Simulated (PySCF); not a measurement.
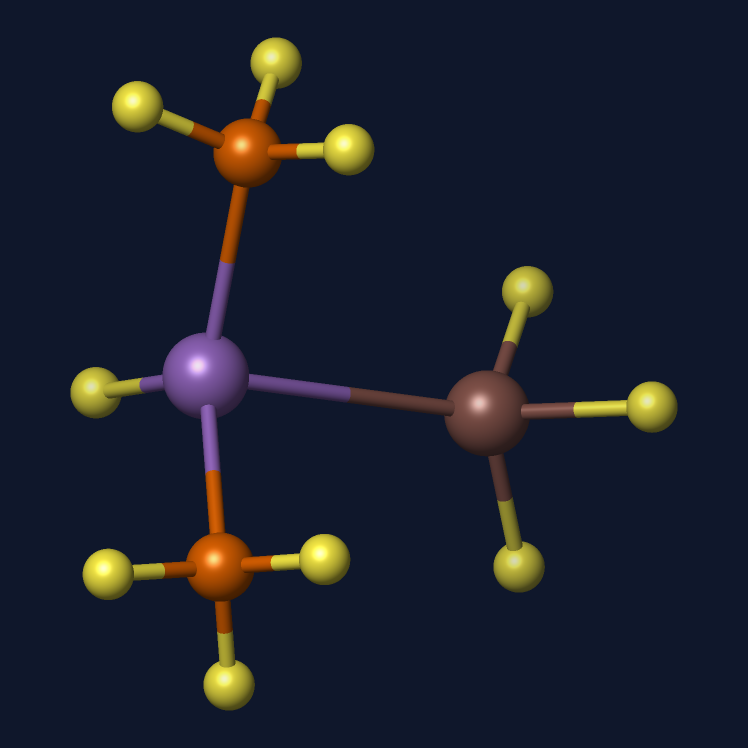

The picture shows a molecular structure as a ball-and-stick model. Colours: carbon orange, aluminium purple, arsenic brown, hydrogen yellow.

The computed structure is the end point of a PBE0-D3(BJ)/def2-SVP optimisation. No frequency run is at hand to confirm it as a minimum.

Question: Give the formula.

Answer: C₂H₁₀AlAs, 14 atoms: 2 carbon, 10 hydrogen, 1 aluminium and 1 arsenic.

Question: Count the bonded pairs by element.

Answer: 6 C–H, 3 As–H, 2 C–Al, 1 Al–As, 1 Al–H.

Question: Write the SMILES.

Answer: [CH3][AlH-]([CH3])[AsH3+]

Timing: the PBE0-D3(BJ)/def2-SVP geometry optimisation behind this took 2.8 min of wall time on one thread of Arm Neoverse V2. Shared host.
